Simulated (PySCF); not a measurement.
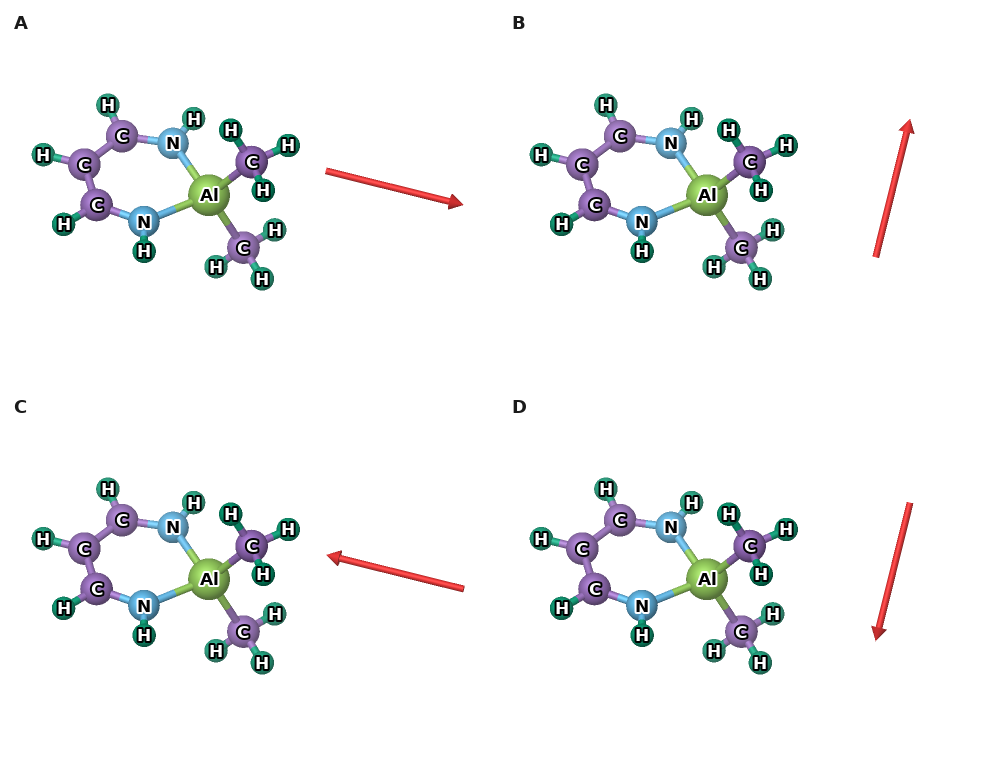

The same molecule four times, each with an arrow. Computed geometry: PBE0-D3(BJ)/def2-SVP optimisation. No frequency run is at hand to confirm it as a minimum. Properties computed with PBE/pcSseg-1 (pcSseg-2 on Al), gas phase (PySCF 2.14.0).

Which arrow points along the dipole moment, from the negative to the positive end?

Answer. C. The dipole moment is 2.91 D.

Time and hardware: a run of the PBE/pcSseg-1 Al:pcSseg-2 NMR shielding calculation behind this needed 61 s of wall time on one thread of AMD EPYC 7R43. Shared host.
